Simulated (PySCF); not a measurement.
## C$_{3}$H$_{8}$FNSi: spin–spin coupling calculation

C$_{3}$H$_{8}$FNSi, SMILES C=C(CF)[SiH2]N, computed with KT2/6-311+G(2d,p) indirect spin-spin coupling, non-relativistic, gas phase (PySCF 2.14.0).

Some settings of this run were made unusual or wrong on purpose. The geometry comes from this level: GFN2-xTB. Figures and captions count atoms from 1; the log counts them from 0 in places.

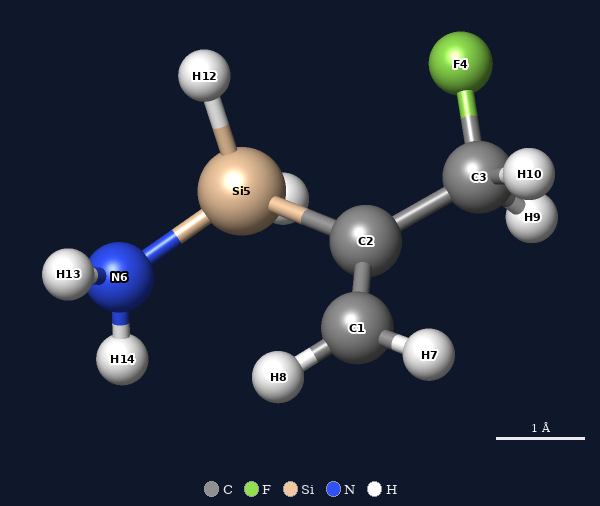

Fig. 1: The input geometry (ball-and-stick view, seen at a tilt; atoms are numbered from 1 in the order of the input). Bond lengths as drawn: C–C 1.33 to 1.50 Å, C–F 1.38 Å, C–H 1.08 to 1.10 Å, C–Si 1.90 Å, H–N 1.01 Å, H–Si 1.46 Å and N–Si 1.72 Å.

**Input**
```
{"job": {"kind": "j", "xc": "KT2", "basis": "6-311+G(2d,p)", "scf": {"level_shift": 0.9, "max_cycle": 89}}, "charge": 0, "multiplicity": 1}
C     -0.644360     1.517480    -0.098070
C     -0.591703     0.193119    -0.091675
C     -1.827813    -0.603877    -0.380423
F     -1.798864    -1.821885     0.262135
Si     0.992068    -0.810483     0.242141
N      2.425138     0.135232     0.379617
H     -1.555868     2.067425    -0.285263
H      0.235849     2.113390     0.075919
H     -1.896010    -0.829294    -1.452626
H     -2.743132    -0.097096    -0.054458
H      1.210776    -1.684182    -0.911918
H      0.850275    -1.498124     1.521551
H      2.563256     0.700480     1.200865
H      2.779710     0.617341    -0.429962
```

The first line tells a small driver script what to run in PySCF; the rest is the geometry in Å.

Machine: 1 CPU thread, shared host.

Launched with:
```bash
OMP_NUM_THREADS=1 python <driver script> task.json out
```

**Log**
```
final grid: 111128 points
cycle   1  E = -569.9247111869  dE =  5.382e-01  |g| = 8.817e-01  |ddm| = 3.096e+00
cycle   2  E = -570.0821169087  dE = -1.574e-01  |g| = 4.565e-01  |ddm| = 9.521e-01
cycle   3  E = -570.1122043212  dE = -3.009e-02  |g| = 1.764e-01  |ddm| = 4.246e-01
cycle   4  E = -570.1197474018  dE = -7.543e-03  |g| = 7.240e-02  |ddm| = 2.357e-01
cycle   5  E = -570.1215971965  dE = -1.850e-03  |g| = 3.515e-02  |ddm| = 1.496e-01
cycle   6  E = -570.1222456961  dE = -6.485e-04  |g| = 2.152e-02  |ddm| = 1.011e-01
cycle   7  E = -570.1225268335  dE = -2.811e-04  |g| = 1.466e-02  |ddm| = 6.685e-02
cycle   8  E = -570.1226604094  dE = -1.336e-04  |g| = 1.003e-02  |ddm| = 4.511e-02
cycle   9  E = -570.1227266861  dE = -6.628e-05  |g| = 7.188e-03  |ddm| = 3.184e-02
cycle  10  E = -570.1227612196  dE = -3.453e-05  |g| = 5.261e-03  |ddm| = 2.303e-02
cycle  11  E = -570.1227795484  dE = -1.833e-05  |g| = 3.940e-03  |ddm| = 1.698e-02
cycle  12  E = -570.1227896569  dE = -1.011e-05  |g| = 2.928e-03  |ddm| = 1.272e-02
cycle  13  E = -570.1227952010  dE = -5.544e-06  |g| = 2.232e-03  |ddm| = 9.684e-03
cycle  14  E = -570.1227982871  dE = -3.086e-06  |g| = 1.748e-03  |ddm| = 7.423e-03
cycle  15  E = -570.1228000806  dE = -1.793e-06  |g| = 1.334e-03  |ddm| = 5.755e-03
cycle  16  E = -570.1228011132  dE = -1.033e-06  |g| = 1.018e-03  |ddm| = 4.470e-03
cycle  17  E = -570.1228017081  dE = -5.949e-07  |g| = 7.924e-04  |ddm| = 3.482e-03
cycle  18  E = -570.1228020576  dE = -3.495e-07  |g| = 6.153e-04  |ddm| = 2.727e-03
cycle  19  E = -570.1228022638  dE = -2.062e-07  |g| = 4.811e-04  |ddm| = 2.134e-03
cycle  20  E = -570.1228023862  dE = -1.225e-07  |g| = 3.799e-04  |ddm| = 1.677e-03
cycle  21  E = -570.1228024604  dE = -7.419e-08  |g| = 2.972e-04  |ddm| = 1.319e-03
cycle  22  E = -570.1228025060  dE = -4.555e-08  |g| = 2.277e-04  |ddm| = 1.046e-03
cycle  23  E = -570.1228025329  dE = -2.698e-08  |g| = 1.814e-04  |ddm| = 8.204e-04
cycle  24  E = -570.1228025496  dE = -1.670e-08  |g| = 1.436e-04  |ddm| = 6.486e-04
cycle  25  E = -570.1228025601  dE = -1.042e-08  |g| = 1.110e-04  |ddm| = 5.106e-04
cycle  26  E = -570.1228025663  dE = -6.261e-09  |g| = 9.018e-05  |ddm| = 4.039e-04
cycle  27  E = -570.1228025704  dE = -4.036e-09  |g| = 7.070e-05  |ddm| = 3.214e-04
cycle  28  E = -570.1228025729  dE = -2.521e-09  |g| = 5.572e-05  |ddm| = 2.549e-04
cycle  29  E = -570.1228025745  dE = -1.573e-09  |g| = 4.478e-05  |ddm| = 2.012e-04
cycle  30  E = -570.1228025755  dE = -1.010e-09  |g| = 3.569e-05  |ddm| = 1.595e-04
cycle  31  E = -570.1228025761  dE = -6.401e-10  |g| = 2.863e-05  |ddm| = 1.261e-04
level shift removed, Fock matrix diagonalised once more
converged SCF energy = -570.1228025761

Indirect spin-spin couplings (Hz)
  i      j    bonds     total        FC       PSO       DSO        SD
  0 C    1 C    1     49.261    57.077    -8.015     0.198         -
  0 C    2 C    2      4.089     4.138    -0.048    -0.001         -
  0 C    3 F    3      4.361     6.451    -1.142    -0.329    -0.619
  0 C    4 Si   2     -3.918    -3.785    -0.109     0.016    -0.040
  0 C    5 N    3      0.199     0.160     0.045     0.001    -0.006
  0 C    6 H    1    140.237   139.236     0.319     0.682         -
  0 C    7 H    1    143.638   142.611     0.323     0.705         -
  0 C    8 H    3      0.786     0.934     0.062    -0.209         -
  0 C    9 H    3      4.442     4.620    -0.221     0.043         -
  0 C   10 H    3      1.487     1.589     0.216    -0.318         -
  0 C   11 H    3      0.279     0.385     0.176    -0.282         -
  0 C   12 H    4     -0.217    -0.158    -0.067     0.008         -
  0 C   13 H    4     -0.211    -0.151    -0.067     0.007         -
  1 C    2 C    1     20.816    22.162    -1.636     0.289         -
  1 C    3 F    2     11.934    11.708    -1.242     0.070     1.398
  1 C    4 Si   1    -35.380   -35.941     1.797    -0.133    -1.103
  1 C    5 N    2      1.006     1.005     0.090     0.007    -0.096
  1 C    6 H    2     -1.386     0.340    -1.317    -0.409         -
  1 C    7 H    2      3.111     4.790    -1.339    -0.340         -
  1 C    8 H    2     -1.469    -1.349    -0.147     0.027         -
  1 C    9 H    2     -1.288    -1.010    -0.224    -0.054         -
  1 C   10 H    2      9.264     9.411    -0.116    -0.030         -
  1 C   11 H    2      7.054     7.185    -0.084    -0.046         -
  1 C   12 H    3     -1.474    -1.369     0.006    -0.111         -
  1 C   13 H    3     -1.391    -1.318     0.012    -0.085         -
  2 C    3 F    1   -232.477  -281.624    27.365     0.780    21.002
  2 C    4 Si   2     -3.429    -3.564     0.007    -0.012     0.140
  2 C    5 N    3     -0.086    -0.100    -0.013     0.028    -0.000
  2 C    6 H    3     11.259    11.231    -0.106     0.134         -
  2 C    7 H    3     18.164    18.252     0.322    -0.410         -
  2 C    8 H    1    130.065   129.303    -0.320     1.082         -
  2 C    9 H    1    134.288   133.618    -0.412     1.082         -
  2 C   10 H    3     -0.354    -0.323    -0.063     0.031         -
  2 C   11 H    3     -0.155    -0.112     0.062    -0.104         -
  2 C   13 H    4     -0.184    -0.120     0.156    -0.219         -
  3 F    4 Si   3    -18.729   -17.367    -0.867    -0.095    -0.400
  3 F    5 N    4      0.170    -0.136     0.220     0.105    -0.019
  3 F    6 H    4     -4.209    -2.997     0.257    -1.085    -0.384
  3 F    8 H    2     45.265    40.455     9.576    -0.985    -3.781
  3 F    9 H    2     46.517    41.260     9.820    -1.042    -3.521
  3 F   10 H    4     -0.502    -0.861     0.137     0.246    -0.023
  3 F   11 H    4      0.723     0.631    -0.818     0.790     0.121
  3 F   12 H    5     -0.869    -0.470     0.551    -0.877    -0.072
  3 F   13 H    5     -0.291     0.054     0.737    -1.041    -0.041
  4 Si   5 N    1      0.996     3.119    -2.475     0.032     0.320
  4 Si   6 H    3    -15.315   -15.362    -0.234     0.284    -0.003
  4 Si   7 H    3     -8.748    -8.759     0.021    -0.029     0.018
  4 Si   8 H    3     -0.723    -0.806    -0.031     0.063     0.051
  4 Si   9 H    3     -6.617    -6.607    -0.234     0.257    -0.033
  4 Si  10 H    1   -204.796  -205.351     0.838    -0.331     0.048
  4 Si  11 H    1   -217.845  -218.414     0.882    -0.334     0.020
  4 Si  12 H    2      0.578    -0.264     0.549     0.352    -0.059
  4 Si  13 H    2      0.850     0.013     0.544     0.354    -0.061
  5 N   10 H    2     -7.077    -7.183     0.006     0.088     0.012
  5 N   11 H    2     -7.501    -7.610     0.005     0.090     0.014
  5 N   12 H    1    -69.527   -65.922    -2.839    -0.306    -0.459
  5 N   13 H    1    -69.441   -65.848    -2.832    -0.306    -0.455
  6 H    7 H    2     -1.325    -1.150     3.020    -3.194         -
  6 H    8 H    4     -3.828    -3.801     0.313    -0.340         -
  6 H    9 H    4     -1.895    -2.126    -1.218     1.450         -
  6 H   10 H    4     -0.539    -0.231     1.034    -1.341         -
  6 H   11 H    4     -1.055    -0.751     1.009    -1.313         -
  7 H    8 H    4     -4.373    -4.132     1.269    -1.510         -
  7 H    9 H    4     -2.587    -2.329     1.276    -1.534         -
  7 H   10 H    4     -1.618    -1.218     0.736    -1.135         -
  7 H   11 H    4     -1.587    -1.247     0.586    -0.926         -
  7 H   12 H    5      0.228     0.027    -1.039     1.239         -
  7 H   13 H    5      0.203     0.024    -0.896     1.075         -
  8 H    9 H    2    -14.995   -14.735     1.749    -2.009         -
  8 H   10 H    4     -0.828    -0.986    -0.487     0.646         -
  8 H   11 H    4     -1.421    -1.107     0.981    -1.295         -
  8 H   12 H    5     -0.190     0.070     0.934    -1.194         -
  9 H   10 H    4     -1.611    -1.341     1.164    -1.434         -
  9 H   11 H    4      0.593     0.760     0.824    -0.991         -
  9 H   12 H    5     -0.277    -0.087     0.737    -0.927         -
  9 H   13 H    5     -0.281    -0.066     0.859    -1.073         -
 10 H   11 H    2      3.138     4.253     1.156    -2.271         -
 10 H   12 H    3     11.015    11.823     2.223    -3.031         -
 10 H   13 H    3      0.249     0.406     0.271    -0.428         -
 11 H   12 H    3      0.597     0.736     0.206    -0.345         -
 11 H   13 H    3     11.694    12.506     2.235    -3.047         -
 12 H   13 H    2    -10.549   -11.248     5.352    -4.654         -
```

**Outcome**

- outcome: converged
- total energy: −570.122803 hartree
- HOMO: −6.15 eV
- LUMO: −1.45 eV
- dipole moment: 2.57 D
- wall time: 51 s
- peak memory: 0.65 GiB

Some settings of this run were drawn to be unusual or wrong. It converged; results that depend on the unusual settings are not reference values.
